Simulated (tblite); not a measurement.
# C$_{2}$H$_{5}$FN$_{2}$Si: property calculation

The run: property calculation of C$_{2}$H$_{5}$FN$_{2}$Si. Method and program: GFN2-xTB, R-SCC (tblite 0.8.0).

The geometry: force field.

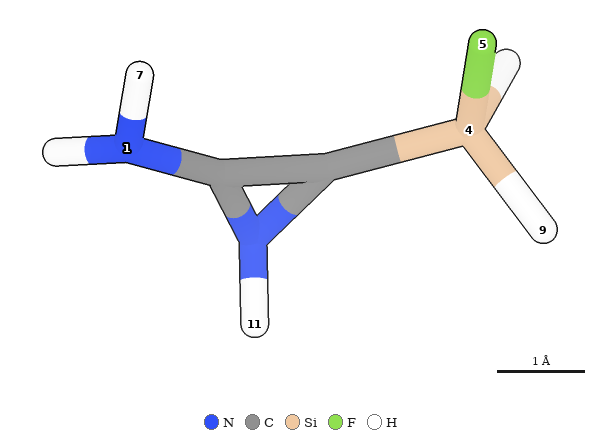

*The structure (stick view, seen at a tilt; atoms are numbered from 1 in the order of the input).*

Input file (xtb_job.py)
```python
# GFN2-xTB single point with population analysis
import json
import numpy as np
from tblite.interface import Calculator

symbols = ["N", "C", "C", "Si", "F", "N", "H", "H", "H", "H", "H"]
numbers = np.array([7, 6, 6, 14, 9, 7, 1, 1, 1, 1, 1])
positions = np.array([
    [-1.110200, -0.953900, 1.664600],
    [-0.165700, -0.501200, 0.895400],
    [0.325800, 0.051600, -0.163200],
    [0.393100, 0.844900, -1.668400],
    [-1.193900, 1.072800, -2.150100],
    [1.184800, -0.388500, 0.855600],
    [-1.997300, -1.054200, 1.145200],
    [-0.869400, -1.690900, 2.221800],
    [0.997100, 2.175300, -1.571800],
    [0.998900, 0.052200, -2.707000],
    [1.502400, 0.334800, 1.498400],
]) / 0.529177210903

calculator = Calculator("GFN2-xTB", numbers, positions, charge=0, uhf=0)
calculator.add("bond-orders")
calculator.add("molecular-multipoles")
sp = calculator.singlepoint()

thr = 0.3
print(f"Energy: {sp.get('energy') * 27.211386:.8f} eV")
eps = np.atleast_2d(sp.get("orbital-energies")) * 27.211386
occ = np.atleast_2d(sp.get("orbital-occupations"))
filled = occ.sum(axis=0) if eps.shape[0] == 1 else occ[0]
homo = np.nonzero(filled > 0.5)[0].max()
print(f"HOMO {eps[0, homo]:.4f} eV")
if homo + 1 < eps.shape[1]:
    print(f"LUMO {eps[0, homo + 1]:.4f} eV, gap {eps[0, homo + 1] - eps[0, homo]:.4f} eV")
mu = sp.get("dipole") * 2.541746
print(f"Dipole moment: {np.linalg.norm(mu):.4f} D, components " + " ".join(f"{c:.4f}" for c in mu))
q = sp.get("charges")
print("atom     charge    atomic energy/Eh")
for i, (s, e) in enumerate(zip(symbols, sp.get("energies"))):
    print(f"{s:<2}{i + 1:<3} {q[i]:9.4f} {e:14.6f}")
bo = sp.get("bond-orders")
bo = bo[..., 0] if bo.ndim == 3 else bo
print("Wiberg-Mayer bond orders above {}:".format(thr))
for i in range(len(symbols)):
    for k in range(i):
        if bo[i, k] > thr:
            print(f"  {symbols[k]}{k + 1}-{symbols[i]}{i + 1}  {bo[i, k]:.3f}")
print("traceless quadrupole (xx xy yy xz yz zz, e bohr^2):", np.round(sp.get("quadrupole"), 4))
out = {k: np.asarray(sp.get(k)).tolist() for k in ("energy", "gradient", "charges", "dipole", "orbital-energies", "orbital-occupations", "bond-orders", "energies", "quadrupole")}
out.update(symbols=symbols, positions=(positions * 0.529177210903).tolist())
json.dump(out, open("results.json", "w"))
```

Launch command:
```bash
python xtb_job.py
```

What the program printed
```
------------------------------------------------------------
  cycle        total energy    energy error   density error
------------------------------------------------------------
      1     -18.86054987397  -1.9133170E+01   2.8335859E-01
      2     -19.04729765427  -1.8674778E-01   1.1624226E-01
      3     -19.04881002612  -1.5123719E-03   6.8361368E-02
      4     -19.05887923020  -1.0069204E-02   3.4927200E-02
      5     -19.06180120974  -2.9219795E-03   2.0000892E-02
      6     -19.06197284386  -1.7163412E-04   1.1373526E-02
      7     -19.06238651510  -4.1367124E-04   3.4056903E-03
      8     -19.06239473493  -8.2198287E-06   7.0505036E-04
      9     -19.06239570440  -9.6947324E-07   2.0741367E-04
     10     -19.06239579985  -9.5452059E-08   9.9456408E-05
     11     -19.06239581267  -1.2811469E-08   1.7675084E-05
------------------------------------------------------------

 total:                                   0.004 sec
Energy: -518.71421054 eV
HOMO -8.7637 eV
LUMO -6.0210 eV, gap 2.7427 eV
Dipole moment: 3.7139 D, components -0.6533 -1.7524 3.2086
atom     charge    atomic energy/Eh
N 1     -0.2517      -2.982135
C 2      0.1655      -2.104829
C 3     -0.1192      -2.083903
Si4      0.5063      -1.788517
F 5     -0.3280      -4.782369
N 6     -0.3006      -2.961527
H 7      0.1896      -0.444674
H 8      0.2006      -0.442741
H 9     -0.0889      -0.500375
H 10    -0.0787      -0.497798
H 11     0.1049      -0.473526
Wiberg-Mayer bond orders above 0.3:
  N1-C2  1.251
  C2-C3  1.630
  C3-Si4  1.040
  Si4-F5  1.014
  C2-N6  0.998
  C3-N6  0.917
  N1-H7  0.936
  N1-H8  0.933
  Si4-H9  0.885
  Si4-H10  0.886
  N6-H11  0.946
traceless quadrupole (xx xy yy xz yz zz, e bohr^2): [ -1.7135  15.9681   2.291  -14.4961  -1.1725  -0.5775]
```

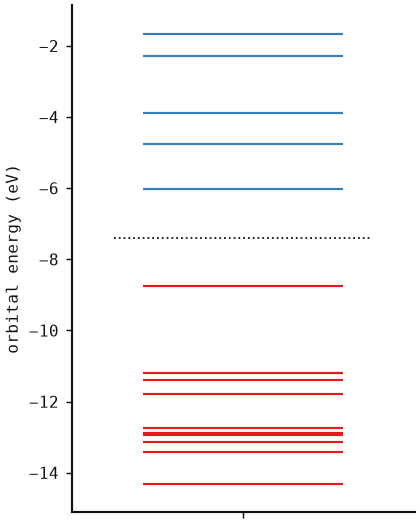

*Orbital energies near the frontier; the dotted line parts filled from empty levels, and levels within 0.02 eV of each other stand side by side.*

Highest filled −8.76 eV, lowest empty −6.02 eV, 2.74 eV apart.

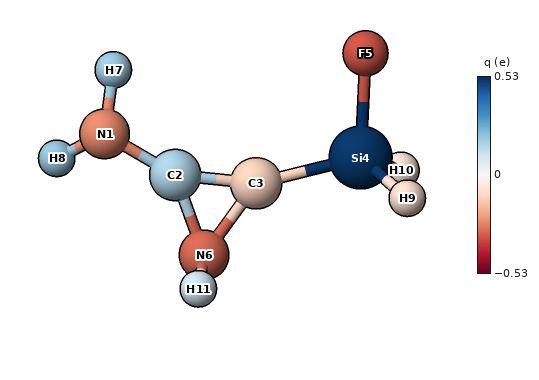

*Mulliken charges, as the colour of each atom (ball-and-stick view, seen on its broad side; atoms are numbered from 1 in the order of the input).*

By element: N −0.30 to −0.25, C −0.12 to +0.17, Si +0.51, F −0.33 and H −0.09 to +0.20 e.

Results in brief

```csv
quantity,value
outcome,converged
total energy,−19.062396 hartree
basis functions,34
largest force,6.375 eV/Å
HOMO,−8.76 eV
LUMO,−6.02 eV
dipole moment,3.71 D
hardware,"1 thread of Arm Neoverse V2, 24 GiB of memory available, shared host"
peak memory,0.041 GiB
```

Run time: the tblite run behind this (11 atoms in its input) took 0.1 s on one thread of Arm Neoverse V2. The machine was shared, so the time is rough.
